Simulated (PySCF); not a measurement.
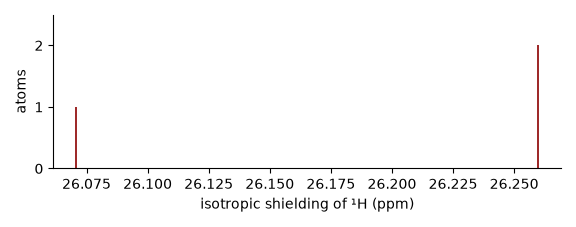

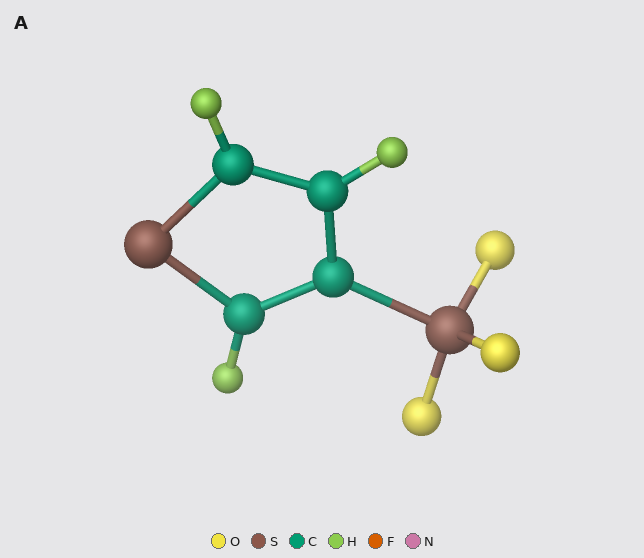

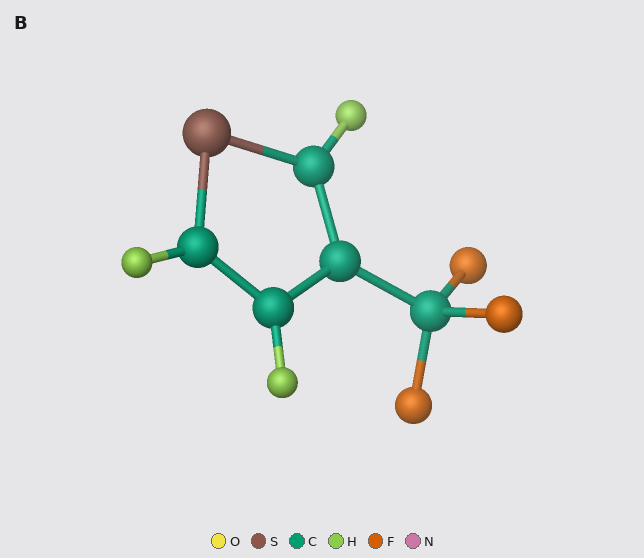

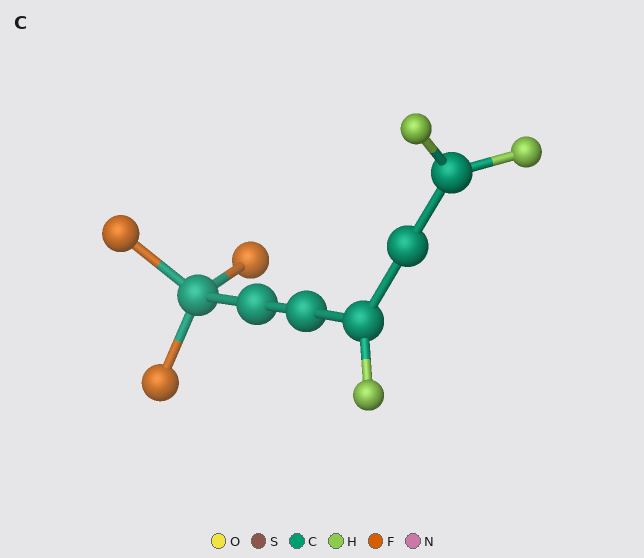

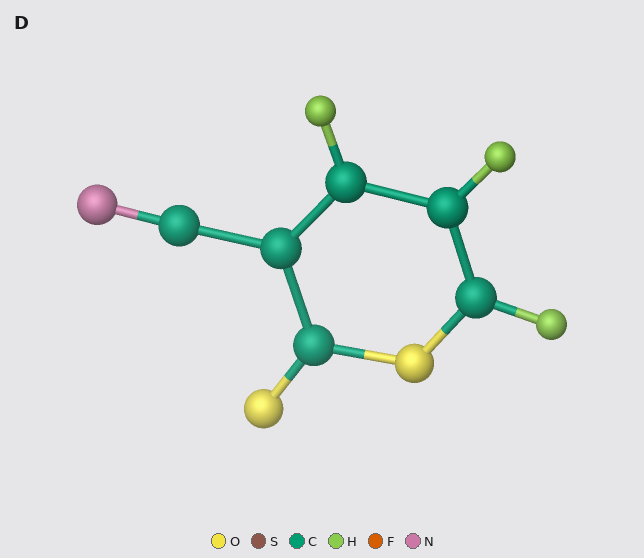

The sticks are computed shieldings of one of the molecules, for one fixed geometry (GFN2-xTB) with near-equal lines merged to their mean. Low shielding means a high chemical shift. Method: GIAO PBE0/pcSseg-1 NMR shielding, non-relativistic, gas phase (PySCF 2.14.0).

Match the spectrum to a structure.

C, `C=C=CC#CC(F)(F)F`. Its 3 H atoms give lines at 26.07, 26.26 (2 atoms) ppm.

Cost: 4 timed runs behind this (PBE0/pcSseg-1 NMR shielding; inputs of 12 atoms) needed 15 to 27 s of wall time each, on one thread (processor not recorded).
